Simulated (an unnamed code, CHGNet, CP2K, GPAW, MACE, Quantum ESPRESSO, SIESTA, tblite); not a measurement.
## Running rutile SnO2, size series (72 atoms) with Quantum ESPRESSO

Wanted: Quantum ESPRESSO inputs and outputs for rutile SnO2, size series (72 atoms), checked against a plane-wave reference.

Program: Quantum ESPRESSO 7.5. Level of theory: the method is named at each step. Results are calculated unless marked as measured.

**1. Set-up**

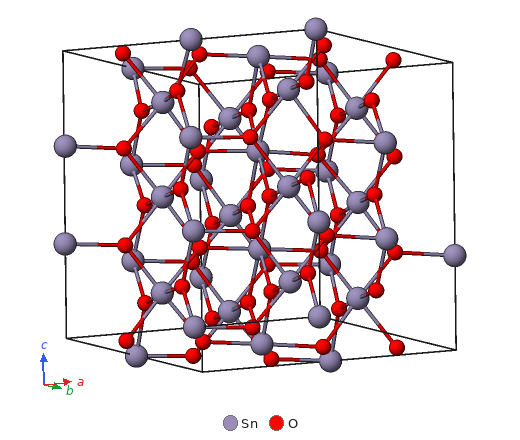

The starting structure, seen slightly off an axis (tin purple, oxygen red). Some periodic images of atoms are drawn too.

The cell holds 72 atoms: 24 Sn and 48 O. Its edges and angles: a = 9.474 Å, b = 9.474 Å, c = 9.558 Å, α = 90.0°, β = 90.0°, γ = 90.0°. It derives from SnO2 (rutile), repeated 2×2×3. Rutile SnO2 (cell 4.737, 4.737, 3.186, 90, 90, 90), 2 x 2 x 3 conventional cells; ideal positions. Then every atom was moved at random, 0.03 Å r.m.s. a Cartesian component.

The yardstick, on the same geometry:

| Item | Value |
| --- | --- |
| method | Kohn-Sham DFT, PBE, PAW, plane waves (unnamed code); cutoff 420 eV, Γ point, fermi-dirac smearing of 0.05 eV; PAW set soft_2 |
| r.m.s. force component | 0.7765 eV/Å |
| longest force | 3.485 eV/Å |
| pressure | 11.71 GPa |
| gap (highest filled to lowest empty level) | 1.203 eV |
| SCF cycles | 8 |
| time | 5.6 s on 8 threads of Arm Neoverse V2, shared host |
| CPU time | 40 s |

**2. PBE, sssp-1.3.0-efficiency, 60/480 Ry**

Method: Kohn-Sham DFT, PBE, SSSP efficiency 1.3.0 pseudopotentials, plane waves.

The input, pw.in:

```
&control
  calculation = 'scf'
  pseudo_dir = './pseudo'
  outdir = './tmp'
  disk_io = 'none'
  tprnfor = .true.
  tstress = .true.
/
&system
  ibrav = 0
  nat = 72
  ntyp = 2
  ecutwfc = 60
  ecutrho = 480
  nosym = .true.
  occupations = 'smearing'
  smearing = 'fd'
  degauss = 0.003675
/
&electrons
  conv_thr = 3.6e-07
  electron_maxstep = 100
  mixing_beta = 0.4
  mixing_mode = 'plain'
  diagonalization = 'david'
/
ATOMIC_SPECIES
Sn 118.710 Sn.upf
O 15.999 O.upf
CELL_PARAMETERS angstrom
9.47400 0.00000 0.00000
0.00000 9.47400 0.00000
0.00000 0.00000 9.55800
ATOMIC_POSITIONS crystal
Sn 0.99483 0.00434 0.99979
Sn 0.24738 0.24789 0.16772
O 0.15146 0.15925 0.99825
O 0.35040 0.35089 0.00220
O 0.09704 0.40261 0.16250
O 0.40722 0.09616 0.16034
Sn 0.99923 0.00050 0.32872
Sn 0.25062 0.25107 0.50183
O 0.15555 0.15073 0.32948
O 0.34487 0.34619 0.32976
O 0.09883 0.40424 0.50275
O 0.40473 0.09797 0.49937
Sn 0.00497 0.99997 0.66810
Sn 0.25711 0.25059 0.83026
O 0.15439 0.15168 0.66613
O 0.34284 0.34553 0.66477
O 0.09564 0.39674 0.83040
O 0.39869 0.09311 0.84142
Sn 0.00557 0.50419 0.99740
Sn 0.24354 0.74807 0.16245
O 0.15139 0.65015 0.00395
O 0.35036 0.85299 0.00105
O 0.09428 0.90292 0.16715
O 0.39758 0.59861 0.16505
Sn 0.99940 0.49933 0.32860
Sn 0.25133 0.75149 0.49586
O 0.14975 0.65392 0.33106
O 0.34072 0.85282 0.33064
O 0.09779 0.90501 0.49694
O 0.40259 0.59756 0.49981
Sn 0.99757 0.50072 0.66255
Sn 0.25144 0.75401 0.83368
O 0.15906 0.65937 0.66771
O 0.34748 0.84913 0.66138
O 0.09764 0.90742 0.83375
O 0.40821 0.60195 0.83275
Sn 0.50355 0.00246 0.00103
Sn 0.75041 0.25002 0.16883
O 0.65353 0.14986 0.00575
O 0.84352 0.34526 0.99509
O 0.59375 0.40315 0.16445
O 0.90173 0.09826 0.16942
Sn 0.50535 0.00064 0.33506
Sn 0.74965 0.24910 0.49947
O 0.65654 0.15209 0.34101
O 0.84607 0.34554 0.33419
O 0.59397 0.39782 0.49514
O 0.90394 0.10054 0.50057
Sn 0.49955 0.99986 0.66062
Sn 0.75059 0.25411 0.83832
O 0.65399 0.15008 0.66746
O 0.84549 0.34047 0.66652
O 0.59508 0.40745 0.83226
O 0.90694 0.09494 0.83444
Sn 0.50300 0.49920 0.00044
Sn 0.74909 0.74954 0.16982
[... 12 atom lines left out ...]
O 0.65240 0.64857 0.66416
O 0.84911 0.84514 0.66690
O 0.59868 0.90195 0.83484
O 0.89681 0.59361 0.82828
K_POINTS gamma
```

Run with:

```
$ OMP_NUM_THREADS=1 mpirun -np 4 pw.x -in pw.in > output.txt
```

What it wrote:

```text
Program PWSCF
     gamma-point specific algorithms are used
     one sub-group per band group will be used
     scalapack distributed-memory algorithm (size of sub-group:  2*  2 procs)
     Parallelization info
     sticks:   dense  smooth     PW     G-vecs:    dense   smooth      PW
     Min        3064    1530    382               257031    90898   11354
     Max        3068    1532    384               257038    90900   11360
     Sum       12265    6125   1533              1028133   363597   45433
     bravais-lattice index     =            0
     lattice parameter (alat)  =      17.9033  a.u.
     unit-cell volume          =    5789.3578 (a.u.)^3
     number of atoms/cell      =           72
     number of atomic types    =            2
     number of electrons       =       624.00
     number of Kohn-Sham states=          374
     kinetic-energy cutoff     =      60.0000  Ry
     charge density cutoff     =     480.0000  Ry
     scf convergence threshold =      3.6E-07
     mixing beta               =       0.4000
     number of iterations used =            8  plain     mixing
     Exchange-correlation= SLA  PW   PBX  PBC
                           (   1   4   3   4   0   0   0)
     crystal axes: (cart. coord. in units of alat)
               a(1) = (   1.000000   0.000000   0.000000 )
               a(2) = (   0.000000   1.000000   0.000000 )
               a(3) = (   0.000000   0.000000   1.008866 )
     reciprocal axes: (cart. coord. in units 2 pi/alat)
               b(1) = (  1.000000  0.000000  0.000000 )
               b(2) = (  0.000000  1.000000  0.000000 )
               b(3) = (  0.000000  0.000000  0.991212 )
     PseudoPot. # 1 for Sn:
     Pseudo is Ultrasoft + core correction, Zval = 14.0
     PseudoPot. # 2 for O :
     Pseudo is Projector augmented-wave + core cor, Zval =  6.0
     atomic species   valence    mass     pseudopotential
     Sn               14.00   118.71000     Sn( 1.00)
     O                 6.00    15.99900     O ( 1.00)
     No symmetry found
   Cartesian axes
     number of k points=     1  Fermi-Dirac smearing, width (Ry)=  0.0037
                       cart. coord. in units 2pi/alat
        k(    1) = (   0.0000000   0.0000000   0.0000000), wk =   2.0000000
     Dense  grid:   514067 G-vectors     FFT dimensions: ( 125, 125, 125)
     Smooth grid:   181799 G-vectors     FFT dimensions: (  90,  90,  90)
     Initial potential from superposition of free atoms
     starting charge     599.9988, renormalised to     624.0000
     Starting wfcs are  408 randomized atomic wfcs
     Self-consistent Calculation
     iteration #  1     ecut=    60.00 Ry     beta= 0.40
     total energy              =   -5914.53059586 Ry
     estimated scf accuracy    <      20.83365824 Ry
     iteration #  2     ecut=    60.00 Ry     beta= 0.40
     total energy              =   -5919.00605024 Ry
     estimated scf accuracy    <       1.54064511 Ry
     iteration #  3     ecut=    60.00 Ry     beta= 0.40
     total energy              =   -5918.99168162 Ry
     estimated scf accuracy    <       0.32439988 Ry
     iteration #  4     ecut=    60.00 Ry     beta= 0.40
     total energy              =   -5919.02231134 Ry
     estimated scf accuracy    <       0.03333362 Ry
     iteration #  5     ecut=    60.00 Ry     beta= 0.40
     total energy              =   -5919.02622288 Ry
     estimated scf accuracy    <       0.00604655 Ry
     iteration #  6     ecut=    60.00 Ry     beta= 0.40
     total energy              =   -5919.02652556 Ry
     estimated scf accuracy    <       0.00138988 Ry
     iteration #  7     ecut=    60.00 Ry     beta= 0.40
     total energy              =   -5919.02678910 Ry
     estimated scf accuracy    <       0.00006157 Ry
     iteration #  8     ecut=    60.00 Ry     beta= 0.40
     total energy              =   -5919.02678058 Ry
     estimated scf accuracy    <       0.00009168 Ry
     iteration #  9     ecut=    60.00 Ry     beta= 0.40
     total energy              =   -5919.02679523 Ry
     estimated scf accuracy    <       0.00000170 Ry
     iteration # 10     ecut=    60.00 Ry     beta= 0.40
     End of self-consistent calculation
          k = 0.0000 0.0000 0.0000 ( 22717 PWs)   bands (ev):
   -11.6184 -11.5050 -11.4762 -11.4497 -11.4367 -11.4057 -11.3812 -11.3724
   -11.3160 -11.3113 -11.2684 -11.2663 -11.2373 -11.2222 -11.2146 -11.2056
   -11.1997 -11.1681 -11.1503 -11.1199 -11.0926 -11.0794 -11.0553 -11.0340
   -10.9903 -10.9404 -10.9192 -10.9074 -10.8938 -10.7985 -10.6753 -10.6539
   -10.6437 -10.6389 -10.6247 -10.6146 -10.6112 -10.5972 -10.5704 -10.5541
   -10.5510 -10.5480 -10.5459 -10.5353 -10.5329 -10.5274 -10.5203 -10.5099
   -10.5066 -10.5039 -10.5014 -10.4926 -10.4858 -10.4819 -10.4651 -10.4624
   -10.4611 -10.4593 -10.4562 -10.4497 -10.4481 -10.4452 -10.4367 -10.4335
   -10.4320 -10.4192 -10.4144 -10.4109 -10.4053 -10.4028 -10.4026 -10.3948
   -10.3938 -10.3897 -10.3867 -10.3831 -10.3701 -10.3418 -10.3396 -10.3392
   -10.3343 -10.3305 -10.3299 -10.3206 -10.3173 -10.3070 -10.3038 -10.3000
   -10.2968 -10.2958 -10.2917 -10.2821 -10.2768 -10.2673 -10.2624 -10.2607
[...]
15.6080  15.6481  15.6716  15.7852  15.8021  15.9133  15.9851  16.0259
    16.4820  16.6415  16.6993  16.7113  16.7454  16.8315  17.1119  17.1270
    18.0602  18.1052  18.1274  18.1467  18.1827  18.2441  18.2630  18.3431
    18.4318  18.5133  18.6001  18.6448  18.7067  18.7970  18.9854  19.0296
    19.0701  19.0941  19.5258  19.5474  19.6032  19.6233  19.6959  19.6990
    19.7656  19.8129  20.0538  20.0655  20.2044  20.2432
     the Fermi energy is    10.2595 ev
!    total energy              =   -5919.02679608 Ry
     estimated scf accuracy    <       0.00000015 Ry
     smearing contrib. (-TS)   =      -0.00000128 Ry
     internal energy E=F+TS    =   -5919.02679480 Ry
     The total energy is F=E-TS. E is the sum of the following terms:
     one-electron contribution =   -1539.42467440 Ry
     hartree contribution      =    1272.95231494 Ry
     xc contribution           =   -1508.15492916 Ry
     ewald contribution        =   -3687.83526206 Ry
     one-center paw contrib.   =    -456.56424412 Ry
     convergence has been achieved in  10 iterations
     Forces acting on atoms (cartesian axes, Ry/au):
     atom    1 type  1   force =     0.03939053   -0.01249870    0.01544819
     atom    2 type  1   force =     0.03749595   -0.00677299   -0.04483041
     atom    3 type  2   force =    -0.01388086   -0.01681958    0.00099230
     atom    4 type  2   force =    -0.01988935   -0.01549494   -0.01654941
     atom    5 type  2   force =    -0.00609461   -0.00009588    0.01142197
     atom    6 type  2   force =    -0.02670342    0.03399985    0.05841378
     atom    7 type  1   force =     0.00296085   -0.00539635    0.06836930
     atom    8 type  1   force =    -0.01227827   -0.02686508   -0.05634835
     atom    9 type  2   force =    -0.01294149   -0.00246619    0.03353253
     atom   10 type  2   force =     0.00599054    0.01024682    0.02181979
     atom   11 type  2   force =    -0.00936176    0.00682960   -0.03111572
     atom   12 type  2   force =    -0.02084281    0.02440780   -0.00846257
[...]
atom   68 type  1   force =    -0.04644193    0.03305826    0.02961830
     atom   69 type  2   force =     0.00907277    0.01858688    0.00101776
     atom   70 type  2   force =     0.01628996    0.02535128   -0.00145976
     atom   71 type  2   force =    -0.00032432    0.00265656   -0.03134703
     atom   72 type  2   force =     0.03905444   -0.02370911    0.01691251
     Total force =     0.451603     Total SCF correction =     0.000716
     Computing stress (Cartesian axis) and pressure
          total   stress  (Ry/bohr**3)                   (kbar)     P=      121.89
   0.00073372  -0.00000006   0.00005052          107.93       -0.01        7.43
  -0.00000006   0.00073944  -0.00001477           -0.01      108.78       -2.17
   0.00005052  -0.00001477   0.00101262            7.43       -2.17      148.96
     Message from routine punch:
     Nothing written, as per user request (disk_io='none')
```

Banners, paths, timers and routine set-up lines are dropped from the logs unmarked, and long logs keep their key lines alone; longer cuts are marked.

Against the reference:

```
r.m.s. force component                           : 0.79 eV/Å
r.m.s. difference of force components            : 15.3 meV/Å
longest difference of force vectors              : 65.31 meV/Å
force difference over r.m.s. force               : 1.971 %
slope of forces against the reference's          : 1.017
correlation of force components                  : 1
gap (highest filled to lowest empty level) : 1.191 eV
gap difference                                   : -0.012 eV
pressure                                         : 12.19 GPa
pressure difference                              : 0.4799 GPa
```

Length of the force difference by element (eV/Å):

```
element  atoms   mean   most
      O     48  0.020  0.065
     Sn     24  0.029  0.063
```

Levels nearest the highest filled one (eV from it): -0.81, -0.77, -0.75, -0.73, -0.73, -0.71, -0.66, -0.62, -0.60, -0.55, -0.53, 0.00, 1.19, 4.26, 4.30, 4.33, 4.40, 4.62, 4.64, 4.77, 4.83, 4.93, 5.00, 5.04.

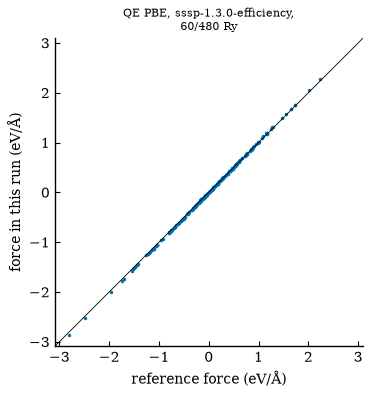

Force components against those of the reference; the line marks equality.

The surroundings of Sn43, which bears the longest force, nearest first, numbered as they follow in the input and with coordinates relative to it.

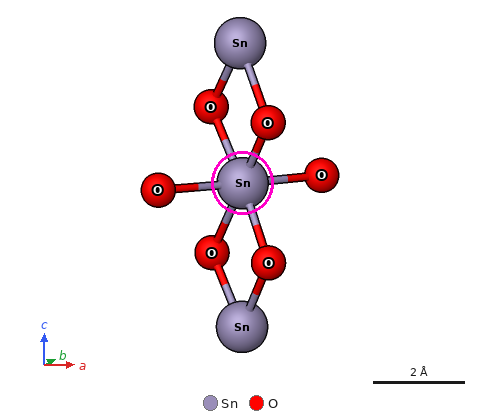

The atoms of the table, within 3.2 Å (arrows a, b, c point along x, y, z); some may hide others; the central atom is ringed.

| atom | x | y | z | distance (Å) | bonds | Fx | Fy | Fz (eV/Å) |
| --- | --- | --- | --- | --- | --- | --- | --- | --- |
| Sn43 | 0.00 | 0.00 | 0.00 | 0.00 | 6 | -2.00 | 0.63 | -2.86 |
| O65 | 0.82 | -0.90 | 1.47 | 1.91 | 3 | 1.76 | -1.74 | 2.27 |
| O45 | 1.43 | 1.43 | 0.06 | 2.03 | 3 | -0.29 | -0.26 | -1.47 |
| O12 | -0.95 | 0.92 | 1.57 | 2.06 | 3 | -0.54 | 0.63 | -0.22 |
| O59 | 0.83 | -0.92 | -1.64 | 2.06 | 3 | 1.00 | -0.71 | 0.87 |
| O28 | -1.56 | -1.40 | -0.04 | 2.10 | 3 | 0.27 | -0.05 | -0.29 |
| O6 | -0.93 | 0.90 | -1.67 | 2.11 | 3 | -0.69 | 0.87 | 1.50 |
| Sn49 | -0.05 | -0.01 | 3.11 | 3.11 | 6 | 0.24 | -0.07 | 2.05 |
| Sn37 | -0.02 | 0.02 | -3.19 | 3.19 | 6 | -0.18 | -0.81 | -0.78 |

Forces lie 2.0 % from the reference's.

**3. Summary of results**

```json
{
  "force difference from the reference": "QE PBE, sssp-1.3.0-efficiency, 60/480 Ry, 2.0 %"
}
```

In words: PBE on plane waves or a grid with other potentials, cutoffs or grids differs from the reference by 2.0 % (QE PBE, sssp-1.3.0-efficiency, 60/480 Ry) of the r.m.s. force; this holds the reference's own error, so differences of a few per cent don't tell which side is nearer the exact PBE result (QE's 60 Ry are 816 eV, against the reference's 420 eV). PBE gaps agree with the reference's 1.20 eV within 0.013 eV. These are spacings on the run's k-points, which needn't hold the band edges. The reference's stress is far from hydrostatic: its diagonal is 10.5, 10.5, 14.1 GPa, compression counted positive. The reference's pressure of 12 GPa says that the cell would expand at this level of theory. The electronic-structure runs sample only Γ, in a cell whose shortest periodic width is 9 Å.

[Also dropped from logs without a mark: logging warnings of Python, and SIESTA's first energy breakdown and zero terms.]

[Logs are printed without paths, hosts, clocks, repeated set-up lines and the standing remarks that a program may print on its own settings, such as how far it seeks lower states.]

[Hosts, paths, dates, database ids (printed as entryN), source tags and the programs' standing remarks are cut or masked in the printed files.]
